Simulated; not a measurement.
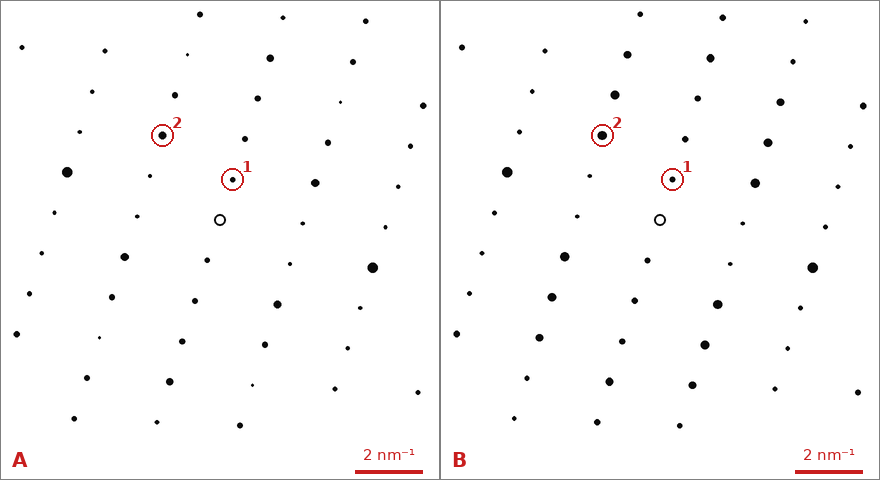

Kinematic electron diffraction patterns (300 kV, B = 0.5 Å², same scale) along [001] of the run's own cell, for the start and the end of one relaxation of CsTiPSe3 with DFT, PAW plane waves, r2scan. k mesh 6×6×2. The start is a generated model structure, and the relaxation ends in the nearest stationary point of its symmetry, not necessarily the ground state. Spot 1 is 0 -1 0 and spot 2 is 1 -1 0 in both.

Start structure:

```
Cs Ti P Se
1.0
     4.13178    0.00000    0.00000
     2.06589   -7.81326    0.00000
     0.00000    0.00000  -10.91220
Cs Ti P Se
2 2 2 6
Direct
  0.74062 0.51876 0.75000
  0.25938 0.48124 0.25000
  0.00000 0.00000 0.00000
  0.00000 0.00000 0.50000
  0.45950 0.08100 0.75000
  0.54050 0.91900 0.25000
  0.38022 0.23956 0.93982
  0.61978 0.76044 0.43982
  0.61978 0.76044 0.06018
  0.38022 0.23956 0.56018
  0.05448 0.89104 0.75000
  0.94552 0.10896 0.25000
```

Q: Which pattern belongs to the start structure, and which to the relaxed one?

A: A is the start: its cell gives d(1) = 7.813 Å, d(2) = 3.237 Å and an angle of 51.6°. The spot positions hardly differ, so the intensities decide: those computed from the start structure match A, and B is the relaxed structure.

Q: Name reflections whose intensity changes strongly on relaxation.

A: 1 -3 0 goes from 0.098 to 27 % of the strongest spot; 1 -2 0 goes from 11 to 49 % of the strongest spot; 0 1 0 goes from 5.7 to 11 % of the strongest spot.

Q: What did the relaxation do to the structure and the energy?

A: The cell was held fixed; with the mean shift removed, the atoms moved by up to 1.03 Å relative to the cell (Se most); the space group stayed Cmcm (No. 63); the free energy fell by 220 meV an atom.

The run behind this (12 atoms in its input) took 10 min of wall time on 2 threads of Arm Neoverse V2, with a peak memory of 2.1 GiB. Launch command: `dft run input.yaml --threads 2 --pin off --max-ram 2560MiB --backend cpu --events-out ev --progress --plain --runs-dir out`. The host was shared, and the program was a development build.
